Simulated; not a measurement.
**Molecular dynamics of MgH$_{12}$Cl$_{2}$O$_{6}$ (part 1 of 5)**

System: MgH$_{12}$Cl$_{2}$O$_{6}$ (disordered cell, 21 atoms in the cell).
Method: DFT PBE-D3(BJ), scalar-relativistic, plane waves, PAW, no spin polarisation.

It belongs to a series of runs on one base structure; here: dynamics from the start. Figures and captions count atoms from 1; the log counts them from 0 in places.

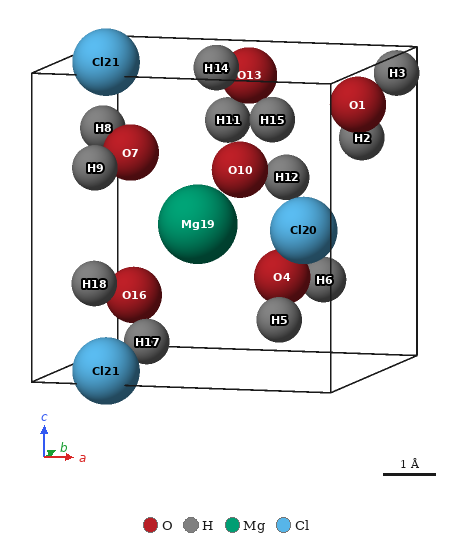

*The starting structure (spheres-only view of the cell of the calculation, seen slightly off an axis; atoms are numbered from 1 in the order of the input).*

### The input
```yaml
accuracy: low
crystal:
  lattice:
    - [6.049589, 0.0, 0.0]
    - [0.0, 6.049589, 0.0]
    - [0.0, 0.0, 6.049589]
  atoms:
    - { symbol: O, position: [0.84950017, 0.83753618, 0.82632162] }
    - { symbol: H, position: [0.83077815, 0.94705759, 0.70631252] }
    - { symbol: H, position: [0.95498021, 0.920277, 0.92293094] }
    - { symbol: O, position: [0.63415767, 0.7067428, 0.27713418] }
    - { symbol: H, position: [0.65503577, 0.59951281, 0.15205141] }
    - { symbol: H, position: [0.73608574, 0.83137733, 0.25722236] }
    - { symbol: O, position: [0.1621773, 0.58712328, 0.6780197] }
    - { symbol: H, position: [0.04030713, 0.68646587, 0.74085406] }
    - { symbol: H, position: [0.08163121, 0.45047848, 0.64241913] }
    - { symbol: O, position: [0.40790053, 0.00041892, 0.58106468] }
    - { symbol: H, position: [0.35926937, 0.02857839, 0.73705931] }
    - { symbol: H, position: [0.53637951, 0.09605935, 0.54930143] }
    - { symbol: O, position: [0.61087627, 0.40274866, -0.03471123] }
    - { symbol: H, position: [0.54257978, 0.2607143, 0.00562616] }
    - { symbol: H, position: [0.69677521, 0.37445941, -0.17120306] }
    - { symbol: O, position: [0.19223851, 0.51777482, 0.22635766] }
    - { symbol: H, position: [0.24943377, 0.46943938, 0.08335329] }
    - { symbol: H, position: [0.09520614, 0.39653726, 0.27459209] }
    - { symbol: Mg, position: [0.34909987, 0.71607376, 0.43681084] }
    - { symbol: Cl, position: [0.84332802, 0.2313081, 0.49223872] }
    - { symbol: Cl, position: [0.23129766, 0.06175031, 1.03648796] }
basis:
  ecutwfc: 420.0
kpoints:
  mp_grid: { grid: [1, 1, 1] }
hamiltonian:
  xc: pbe
  dispersion: d3bj
scf:
  occupations: { method: fermi_dirac, width: 0.05 }
  lower_state_search: "off"
md:
  timestep: 0.5
  n_steps: 300
  ensemble: nvt_langevin
  temperature: 250.0
  initial_velocities: maxwell_boltzmann
  seed: 333149
  friction: 0.02
```

Run on 1 thread of Arm Neoverse V2, 24 GiB of memory available, shared host.

Launched with:
```bash
dft run input.yaml --threads 1 --pin off --max-ram 3072MiB --backend cpu --events-out ev --progress --plain --runs-dir out
```

### What the program printed
```
Warning: md: disabling space-group detection — thermal motion breaks the input geometry's symmetry, so no spatial operation reduces the k-mesh or symmetrises the density; time reversal is kept, so that k and −k are solved as one point where they differ and the mesh holds both, and exact exchange and, on two spinor components, a DFT+U term hold to it where the run has them: on two components no moment then forms, and a state that bears one, which a typed moment (crystal.atoms[].spin; refused beside efield: under a hybrid functional) reaches, can lie lower, under hf by electronvolts; crystal.symmetry.detect: false (a key that needs symmetry detection or time reversal refuses this as the deck is read) with time_reversal: false beside it drops time reversal too
Engine: dft, aarch64-unknown-linux-gnu
Pseudopotentials: kind: paw
Pseudopotential: O, paw, valence charge 6, recommended cutoff 420 eV (normal), O.paw
Pseudopotential: H, paw, valence charge 1, recommended cutoff 420 eV (normal), H.paw
Pseudopotential: Mg, paw, valence charge 10, recommended cutoff 420 eV (normal), Mg.paw
Pseudopotential: Cl, paw, valence charge 7, recommended cutoff 420 eV (normal), Cl.paw
Functional definition: PBE
  parameter kappa = 0.804
  parameter beta = 0.06672455060314922
  exchange = pbe_x(kappa = kappa, mu = beta*pi^2/3)
  correlation = pbe_c(beta = beta)
Crystal: 21 atoms, lattice volume = 221.400 Å³
Basis set: ecut = 420 eV, 4385 PW (Γ), exchange–correlation on 90×90×90 points (8 copies of the dense FFT grid, shifted against one another)
Bands: 57, of which v1, the nominal top of the filled ones, is band 36 counted from 1 (35 counted from 0)
Symmetry: 1 space group operations
k-points: 1
Non-local potential: O, projectors of the file, l = 0: 2, l = 1: 2, l = 2: 1
Non-local potential: H, projectors of the file, l = 0: 2, l = 1: 1
Non-local potential: Mg, projectors of the file, l = 0: 3, l = 1: 2, l = 2: 1
Non-local potential: Cl, projectors of the file, l = 0: 2, l = 1: 2, l = 2: 2
PAW form: soft (Blöchl's): semilocal exchange-correlation on the pseudo side does not see the compensation charge
PAW one-centre angular grid: O, 110 points (default); XC on 64 Gauss nodes
PAW one-centre angular grid: H, 110 points (default); XC on 64 Gauss nodes
PAW one-centre angular grid: Mg, 110 points (default); XC on 64 Gauss nodes
PAW one-centre angular grid: Cl, 110 points (default); XC on 64 Gauss nodes
Initial density: superposition of atomic densities (neutral atoms: chi_scale 0, normalization atom), corrected by the library's trained network
Initial wavefunctions: pseudopotential atomic-orbital guess
Functional: x = pbe(κ = 0.804, μ = 0.2195149727645171), c = pbe(β = 0.06672455060314922)
SCF iter   1: F=—  HF=-7687.356549 eV  |F-HF|=—  |Δ(HF+E_count)|=         —  Δρ=3.14e-3  dr2=2.80e-2  ethr=1.77e-3  ⟨swp⟩=5.0  Hψ=233  notcnv=0  defer=14
preconditioner: auto → Resta (q_TF=auto, 2.262 Å⁻¹)  ε∞=2.4  [insulator: Δε(μ)=4.630 eV  Ē_g=16.817 eV  σ=0.050 eV  W_gap=1.00  n_scr=32 (ndim 8)  ℏωp=20.0 eV  f_vac=0.143  D(μ)=0.00/eV (n_scr^D=0)  ε∞_Penn≈2.4]
SCF iter   2: F=—  HF=-7687.344818 eV  |F-HF|=—  |Δ(HF+E_count)|=   1.17e-2  Δρ=1.37e-3  dr2=4.57e-3  ethr=3.88e-5  ⟨swp⟩=2.0  Hψ=86  notcnv=0  defer=16
SCF iter   3: F=—  HF=-7687.342835 eV  |F-HF|=—  |Δ(HF+E_count)|=   1.98e-3  Δρ=5.36e-4  dr2=6.85e-4  ethr=6.34e-6  ⟨swp⟩=2.0  Hψ=76  notcnv=0  defer=16
SCF iter   4: F=—  HF=-7687.342891 eV  |F-HF|=—  |Δ(HF+E_count)|=   5.62e-5  Δρ=2.52e-4  dr2=1.25e-4  ethr=9.51e-7  ⟨swp⟩=2.0  Hψ=72  notcnv=0  defer=16
SCF iter   5: F=—  HF=-7687.342921 eV  |F-HF|=—  |Δ(HF+E_count)|=   2.93e-5  Δρ=6.02e-5  dr2=7.43e-6  ethr=1.74e-7  ⟨swp⟩=2.0  Hψ=71  notcnv=0  defer=16
SCF iter   6: F=—  HF=-7687.342938 eV  |F-HF|=—  |Δ(HF+E_count)|=   1.69e-5  Δρ=1.63e-5  dr2=5.77e-7  ethr=1.03e-8  ⟨swp⟩=3.0  Hψ=74  notcnv=0  defer=16
SCF iter   7: F=—  HF=-7687.342938 eV  |F-HF|=—  |Δ(HF+E_count)|=   8.43e-7  Δρ=7.74e-6  dr2=1.02e-7  ethr=8.01e-10  ⟨swp⟩=2.0  Hψ=73  notcnv=0  defer=16
SCF iter   8: F=-7687.342938 eV  HF=-7687.342938 eV  |F-HF|=2.82e-9  |Δ(HF+E_count)|=   3.51e-8  Δρ=3.38e-6  dr2=1.96e-8  ethr=2.92e-11  ⟨swp⟩=5.0  Hψ=184  notcnv=0
SCF 1 converged in 8 iterations: F = -7687.342938 eV  dr2 = 1.96e-8
  greatest PAW one-centre occupation: 1.000 electrons in one spin orbital (limit 2), on the Mg atom at site 18 (counted from 0), in its partial waves of l = 0
md step     0: t =     0.00 fs  T =   238.1 K  F+E_penalty+E_count = -7687.34293839 eV  E_kin = 0.646300 eV  (8 SCF iters)
Initial density: handed on by an earlier stage of this run
Initial wavefunctions: those handed on with the density
iter 1 solved again at ethr=5.28e-6 eV; its pass at ethr=3.10e-3 eV (dr2=3.80e-3 eV) is discarded
SCF iter   1: F=—  HF=-7687.328333 eV  |F-HF|=—  |Δ(HF+E_count)|=         —  Δρ=2.16e-3  dr2=4.34e-3  ethr=5.28e-6  ⟨swp⟩=4.0  Hψ=250  notcnv=0
preconditioner: auto → Resta (q_TF=auto, 2.262 Å⁻¹)  ε∞=2.4  [insulator: Δε(μ)=4.517 eV  Ē_g=16.790 eV  σ=0.050 eV  W_gap=1.00  n_scr=32 (ndim 8)  ℏωp=20.0 eV  f_vac=0.144  D(μ)=0.00/eV (n_scr^D=0)  ε∞_Penn≈2.4]
SCF iter   2: F=—  HF=-7687.327903 eV  |F-HF|=—  |Δ(HF+E_count)|=   4.30e-4  Δρ=9.47e-4  dr2=6.22e-4  ethr=5.28e-6  ⟨swp⟩=2.0  Hψ=82  notcnv=0
SCF iter   3: F=—  HF=-7687.327988 eV  |F-HF|=—  |Δ(HF+E_count)|=   8.47e-5  Δρ=4.31e-4  dr2=1.35e-4  ethr=8.64e-7  ⟨swp⟩=3.0  Hψ=94  notcnv=0
SCF iter   4: F=—  HF=-7687.328035 eV  |F-HF|=—  |Δ(HF+E_count)|=   4.72e-5  Δρ=4.82e-5  dr2=4.86e-6  ethr=1.87e-7  ⟨swp⟩=3.0  Hψ=93  notcnv=0
SCF iter   5: F=—  HF=-7687.328071 eV  |F-HF|=—  |Δ(HF+E_count)|=   3.59e-5  Δρ=3.14e-5  dr2=1.73e-6  ethr=6.75e-9  ⟨swp⟩=2.0  Hψ=84  notcnv=0
SCF iter   6: F=—  HF=-7687.328071 eV  |F-HF|=—  |Δ(HF+E_count)|=   3.23e-8  Δρ=6.38e-6  dr2=8.60e-8  ethr=2.40e-9  ⟨swp⟩=2.0  Hψ=81  notcnv=0
SCF iter   7: F=-7687.328071 eV  HF=-7687.328071 eV  |F-HF|=3.24e-9  |Δ(HF+E_count)|=   7.64e-8  Δρ=1.49e-6  dr2=4.85e-9  ethr=2.92e-11  ⟨swp⟩=5.0  Hψ=168  notcnv=0
SCF 2 converged in 7 iterations: F = -7687.328071 eV  dr2 = 4.85e-9
md step     1: t =     0.50 fs  T =   229.9 K  F+E_penalty+E_count = -7687.32807130 eV  E_kin = 0.623970 eV  (7 SCF iters)
[... from here on the SCF iterations and repeated set-up lines of each step are left out, up to the last step ...]
md step     2: t =     1.00 fs  T =   215.7 K  F+E_penalty+E_count = -7687.29689197 eV  E_kin = 0.585542 eV  (7 SCF iters)
md step     3: t =     1.50 fs  T =   202.6 K  F+E_penalty+E_count = -7687.25691341 eV  E_kin = 0.549829 eV  (7 SCF iters)
md step     4: t =     2.00 fs  T =   173.3 K  F+E_penalty+E_count = -7687.21797556 eV  E_kin = 0.470395 eV  (7 SCF iters)
md step     5: t =     2.50 fs  T =   175.3 K  F+E_penalty+E_count = -7687.18893331 eV  E_kin = 0.475865 eV  (5 SCF iters)
md step     6: t =     3.00 fs  T =   163.5 K  F+E_penalty+E_count = -7687.17454410 eV  E_kin = 0.443813 eV  (5 SCF iters)
md step     7: t =     3.50 fs  T =   175.6 K  F+E_penalty+E_count = -7687.17202236 eV  E_kin = 0.476634 eV  (5 SCF iters)
md step     8: t =     4.00 fs  T =   184.6 K  F+E_penalty+E_count = -7687.16896026 eV  E_kin = 0.500978 eV  (5 SCF iters)
md step     9: t =     4.50 fs  T =   196.1 K  F+E_penalty+E_count = -7687.15681225 eV  E_kin = 0.532258 eV  (6 SCF iters)
md step    10: t =     5.00 fs  T =   202.1 K  F+E_penalty+E_count = -7687.13076107 eV  E_kin = 0.548602 eV  (7 SCF iters)
md step    11: t =     5.50 fs  T =   188.6 K  F+E_penalty+E_count = -7687.09400929 eV  E_kin = 0.511843 eV  (6 SCF iters)
md step    12: t =     6.00 fs  T =   178.7 K  F+E_penalty+E_count = -7687.06016158 eV  E_kin = 0.485099 eV  (5 SCF iters)
md step    13: t =     6.50 fs  T =   161.8 K  F+E_penalty+E_count = -7687.03702708 eV  E_kin = 0.439171 eV  (6 SCF iters)
md step    14: t =     7.00 fs  T =   149.8 K  F+E_penalty+E_count = -7687.02892783 eV  E_kin = 0.406688 eV  (5 SCF iters)
md step    15: t =     7.50 fs  T =   153.0 K  F+E_penalty+E_count = -7687.03396172 eV  E_kin = 0.415446 eV  (6 SCF iters)
md step    16: t =     8.00 fs  T =   159.1 K  F+E_penalty+E_count = -7687.04402680 eV  E_kin = 0.431869 eV  (5 SCF iters)
md step    17: t =     8.50 fs  T =   162.8 K  F+E_penalty+E_count = -7687.05165231 eV  E_kin = 0.442035 eV  (6 SCF iters)
md step    18: t =     9.00 fs  T =   171.7 K  F+E_penalty+E_count = -7687.05692060 eV  E_kin = 0.466025 eV  (5 SCF iters)
md step    19: t =     9.50 fs  T =   176.3 K  F+E_penalty+E_count = -7687.06441470 eV  E_kin = 0.478527 eV  (5 SCF iters)
md step    20: t =    10.00 fs  T =   175.7 K  F+E_penalty+E_count = -7687.07264527 eV  E_kin = 0.476846 eV  (7 SCF iters)
md step    21: t =    10.50 fs  T =   175.6 K  F+E_penalty+E_count = -7687.07712532 eV  E_kin = 0.476787 eV  (5 SCF iters)
md step    22: t =    11.00 fs  T =   167.4 K  F+E_penalty+E_count = -7687.07402852 eV  E_kin = 0.454374 eV  (5 SCF iters)
md step    23: t =    11.50 fs  T =   162.3 K  F+E_penalty+E_count = -7687.06308238 eV  E_kin = 0.440652 eV  (6 SCF iters)
md step    24: t =    12.00 fs  T =   170.1 K  F+E_penalty+E_count = -7687.04619412 eV  E_kin = 0.461660 eV  (5 SCF iters)
md step    25: t =    12.50 fs  T =   173.4 K  F+E_penalty+E_count = -7687.02685458 eV  E_kin = 0.470652 eV  (5 SCF iters)
md step    26: t =    13.00 fs  T =   175.6 K  F+E_penalty+E_count = -7687.01213394 eV  E_kin = 0.476789 eV  (6 SCF iters)
md step    27: t =    13.50 fs  T =   187.8 K  F+E_penalty+E_count = -7687.00713304 eV  E_kin = 0.509907 eV  (6 SCF iters)
md step    28: t =    14.00 fs  T =   185.5 K  F+E_penalty+E_count = -7687.00579306 eV  E_kin = 0.503561 eV  (5 SCF iters)
md step    29: t =    14.50 fs  T =   187.6 K  F+E_penalty+E_count = -7687.00017161 eV  E_kin = 0.509362 eV  (6 SCF iters)
md step    30: t =    15.00 fs  T =   189.3 K  F+E_penalty+E_count = -7686.98552306 eV  E_kin = 0.513753 eV  (7 SCF iters)
md step    31: t =    15.50 fs  T =   191.7 K  F+E_penalty+E_count = -7686.96207136 eV  E_kin = 0.520463 eV  (6 SCF iters)
md step    32: t =    16.00 fs  T =   186.8 K  F+E_penalty+E_count = -7686.93329153 eV  E_kin = 0.507041 eV  (6 SCF iters)
md step    33: t =    16.50 fs  T =   182.8 K  F+E_penalty+E_count = -7686.90228959 eV  E_kin = 0.496251 eV  (5 SCF iters)
md step    34: t =    17.00 fs  T =   167.0 K  F+E_penalty+E_count = -7686.87341823 eV  E_kin = 0.453351 eV  (6 SCF iters)
md step    35: t =    17.50 fs  T =   168.4 K  F+E_penalty+E_count = -7686.85037058 eV  E_kin = 0.457208 eV  (6 SCF iters)
md step    36: t =    18.00 fs  T =   163.5 K  F+E_penalty+E_count = -7686.83909108 eV  E_kin = 0.443814 eV  (5 SCF iters)
md step    37: t =    18.50 fs  T =   179.8 K  F+E_penalty+E_count = -7686.84930943 eV  E_kin = 0.488131 eV  (6 SCF iters)
md step    38: t =    19.00 fs  T =   178.9 K  F+E_penalty+E_count = -7686.87945074 eV  E_kin = 0.485605 eV  (6 SCF iters)
md step    39: t =    19.50 fs  T =   195.5 K  F+E_penalty+E_count = -7686.92239052 eV  E_kin = 0.530647 eV  (5 SCF iters)
md step    40: t =    20.00 fs  T =   209.3 K  F+E_penalty+E_count = -7686.96448495 eV  E_kin = 0.568001 eV  (7 SCF iters)
md step    41: t =    20.50 fs  T =   221.1 K  F+E_penalty+E_count = -7686.99416227 eV  E_kin = 0.600229 eV  (6 SCF iters)
md step    42: t =    21.00 fs  T =   228.9 K  F+E_penalty+E_count = -7687.00526521 eV  E_kin = 0.621402 eV  (6 SCF iters)
md step    43: t =    21.50 fs  T =   228.0 K  F+E_penalty+E_count = -7686.99469733 eV  E_kin = 0.618761 eV  (6 SCF iters)
md step    44: t =    22.00 fs  T =   224.7 K  F+E_penalty+E_count = -7686.96583257 eV  E_kin = 0.609994 eV  (6 SCF iters)
md step    45: t =    22.50 fs  T =   213.6 K  F+E_penalty+E_count = -7686.92770733 eV  E_kin = 0.579792 eV  (6 SCF iters)
md step    46: t =    23.00 fs  T =   203.4 K  F+E_penalty+E_count = -7686.89308213 eV  E_kin = 0.552232 eV  (6 SCF iters)
md step    47: t =    23.50 fs  T =   201.1 K  F+E_penalty+E_count = -7686.87025757 eV  E_kin = 0.545909 eV  (5 SCF iters)
md step    48: t =    24.00 fs  T =   208.9 K  F+E_penalty+E_count = -7686.86660998 eV  E_kin = 0.567069 eV  (5 SCF iters)
md step    49: t =    24.50 fs  T =   218.0 K  F+E_penalty+E_count = -7686.88102842 eV  E_kin = 0.591736 eV  (5 SCF iters)
md step    50: t =    25.00 fs  T =   211.4 K  F+E_penalty+E_count = -7686.89680501 eV  E_kin = 0.573962 eV  (7 SCF iters)
md step    51: t =    25.50 fs  T =   221.2 K  F+E_penalty+E_count = -7686.90524102 eV  E_kin = 0.600427 eV  (6 SCF iters)
md step    52: t =    26.00 fs  T =   213.2 K  F+E_penalty+E_count = -7686.90177287 eV  E_kin = 0.578802 eV  (5 SCF iters)
md step    53: t =    26.50 fs  T =   210.9 K  F+E_penalty+E_count = -7686.88079209 eV  E_kin = 0.572455 eV  (6 SCF iters)
md step    54: t =    27.00 fs  T =   203.7 K  F+E_penalty+E_count = -7686.84615605 eV  E_kin = 0.552850 eV  (5 SCF iters)
md step    55: t =    27.50 fs  T =   197.2 K  F+E_penalty+E_count = -7686.80749651 eV  E_kin = 0.535202 eV  (6 SCF iters)
md step    56: t =    28.00 fs  T =   182.1 K  F+E_penalty+E_count = -7686.77141818 eV  E_kin = 0.494410 eV  (5 SCF iters)
md step    57: t =    28.50 fs  T =   167.4 K  F+E_penalty+E_count = -7686.74822086 eV  E_kin = 0.454397 eV  (6 SCF iters)
md step    58: t =    29.00 fs  T =   177.0 K  F+E_penalty+E_count = -7686.74710147 eV  E_kin = 0.480478 eV  (5 SCF iters)
md step    59: t =    29.50 fs  T =   182.0 K  F+E_penalty+E_count = -7686.76649720 eV  E_kin = 0.493968 eV  (5 SCF iters)
md step    60: t =    30.00 fs  T =   192.4 K  F+E_penalty+E_count = -7686.80664499 eV  E_kin = 0.522176 eV  (7 SCF iters)
md step    61: t =    30.50 fs  T =   226.0 K  F+E_penalty+E_count = -7686.86409945 eV  E_kin = 0.613369 eV  (6 SCF iters)
md step    62: t =    31.00 fs  T =   256.6 K  F+E_penalty+E_count = -7686.92826208 eV  E_kin = 0.696661 eV  (6 SCF iters)
md step    63: t =    31.50 fs  T =   293.5 K  F+E_penalty+E_count = -7686.98112022 eV  E_kin = 0.796792 eV  (6 SCF iters)
md step    64: t =    32.00 fs  T =   305.6 K  F+E_penalty+E_count = -7687.00320567 eV  E_kin = 0.829626 eV  (5 SCF iters)
md step    65: t =    32.50 fs  T =   302.1 K  F+E_penalty+E_count = -7686.98982956 eV  E_kin = 0.820065 eV  (6 SCF iters)
md step    66: t =    33.00 fs  T =   299.1 K  F+E_penalty+E_count = -7686.94760693 eV  E_kin = 0.811779 eV  (5 SCF iters)
md step    67: t =    33.50 fs  T =   273.3 K  F+E_penalty+E_count = -7686.89266697 eV  E_kin = 0.741735 eV  (6 SCF iters)
md step    68: t =    34.00 fs  T =   251.3 K  F+E_penalty+E_count = -7686.84582133 eV  E_kin = 0.682239 eV  (6 SCF iters)
md step    69: t =    34.50 fs  T =   221.4 K  F+E_penalty+E_count = -7686.81955771 eV  E_kin = 0.600878 eV  (5 SCF iters)
md step    70: t =    35.00 fs  T =   211.8 K  F+E_penalty+E_count = -7686.81860618 eV  E_kin = 0.574969 eV  (7 SCF iters)
md step    71: t =    35.50 fs  T =   208.9 K  F+E_penalty+E_count = -7686.83620150 eV  E_kin = 0.566978 eV  (6 SCF iters)
md step    72: t =    36.00 fs  T =   224.1 K  F+E_penalty+E_count = -7686.86212910 eV  E_kin = 0.608233 eV  (6 SCF iters)
md step    73: t =    36.50 fs  T =   229.2 K  F+E_penalty+E_count = -7686.88627725 eV  E_kin = 0.622199 eV  (5 SCF iters)
md step    74: t =    37.00 fs  T =   233.4 K  F+E_penalty+E_count = -7686.89933009 eV  E_kin = 0.633579 eV  (6 SCF iters)
md step    75: t =    37.50 fs  T =   234.8 K  F+E_penalty+E_count = -7686.89196867 eV  E_kin = 0.637405 eV  (5 SCF iters)
md step    76: t =    38.00 fs  T =   221.0 K  F+E_penalty+E_count = -7686.86062084 eV  E_kin = 0.599790 eV  (5 SCF iters)
md step    77: t =    38.50 fs  T =   205.5 K  F+E_penalty+E_count = -7686.81929548 eV  E_kin = 0.557916 eV  (6 SCF iters)
md step   299: t =   149.50 fs  T =   225.9 K  F+E_penalty+E_count = -7687.06129799 eV  E_kin = 0.613108 eV  (5 SCF iters)
iter 1 solved again at ethr=5.86e-6 eV; its pass at ethr=3.10e-3 eV (dr2=4.22e-3 eV) is discarded
SCF iter   1: F=—  HF=-7687.047616 eV  |F-HF|=—  |Δ(HF+E_count)|=         —  Δρ=2.13e-3  dr2=4.72e-3  ethr=5.86e-6  ⟨swp⟩=4.0  Hψ=266  notcnv=0
preconditioner: auto → Resta (q_TF=auto, 2.262 Å⁻¹)  ε∞=2.5  [insulator: Δε(μ)=4.699 eV  Ē_g=16.554 eV  σ=0.050 eV  W_gap=1.00  n_scr=32 (ndim 8)  ℏωp=20.0 eV  f_vac=0.142  D(μ)=0.00/eV (n_scr^D=0)  ε∞_Penn≈2.5]
SCF iter   2: F=—  HF=-7687.046830 eV  |F-HF|=—  |Δ(HF+E_count)|=   7.85e-4  Δρ=9.40e-4  dr2=8.66e-4  ethr=5.86e-6  ⟨swp⟩=2.0  Hψ=82  notcnv=0
SCF iter   3: F=—  HF=-7687.046786 eV  |F-HF|=—  |Δ(HF+E_count)|=   4.42e-5  Δρ=3.91e-4  dr2=1.91e-4  ethr=1.20e-6  ⟨swp⟩=2.0  Hψ=79  notcnv=0
SCF iter   4: F=—  HF=-7687.046775 eV  |F-HF|=—  |Δ(HF+E_count)|=   1.09e-5  Δρ=6.33e-5  dr2=1.10e-5  ethr=2.65e-7  ⟨swp⟩=2.0  Hψ=82  notcnv=0
SCF iter   5: F=—  HF=-7687.046796 eV  |F-HF|=—  |Δ(HF+E_count)|=   2.12e-5  Δρ=3.53e-5  dr2=2.16e-6  ethr=1.53e-8  ⟨swp⟩=2.0  Hψ=80  notcnv=0
SCF iter   6: F=—  HF=-7687.046796 eV  |F-HF|=—  |Δ(HF+E_count)|=   6.85e-8  Δρ=1.09e-5  dr2=1.83e-7  ethr=3.01e-9  ⟨swp⟩=2.0  Hψ=88  notcnv=0
SCF iter   7: F=-7687.046796 eV  HF=-7687.046796 eV  |F-HF|=9.58e-9  |Δ(HF+E_count)|=   8.24e-8  Δρ=2.08e-6  dr2=9.55e-9  ethr=2.92e-11  ⟨swp⟩=3.0  Hψ=217  notcnv=0
SCF 301 converged in 7 iterations: F = -7687.046796 eV  dr2 = 9.55e-9
md step   300: t =   150.00 fs  T =   221.9 K  F+E_penalty+E_count = -7687.04679625 eV  E_kin = 0.602315 eV  (7 SCF iters)
```

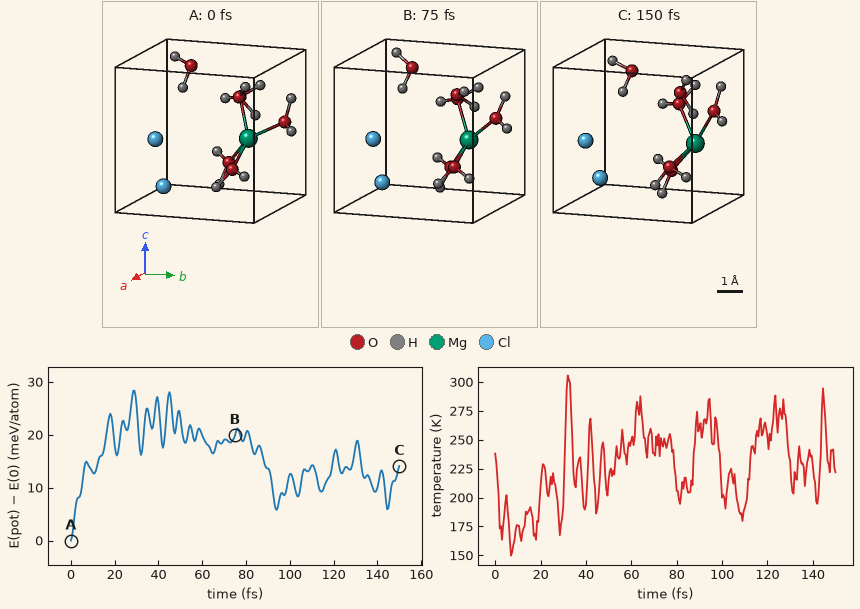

*Frames of the molecular dynamics (ball-and-stick, simulation cell, seen slightly off an axis) above the curves, on which the letters mark them.*

The trajectory kept here has 301 frames over 150 fs. The temperature starts at 238 K, ranges from 150 to 306 K and averages 236 K over the second half. The potential energy ends 14.1 meV/atom above its first value. With the common drift removed, the root-mean-square displacement is 0.38 Å.

The PBE-D3(BJ) dynamics run behind this (21 atoms in its input) took 5.4 min of wall time on one thread of Arm Neoverse V2. The machine was shared, and the program was a development build.
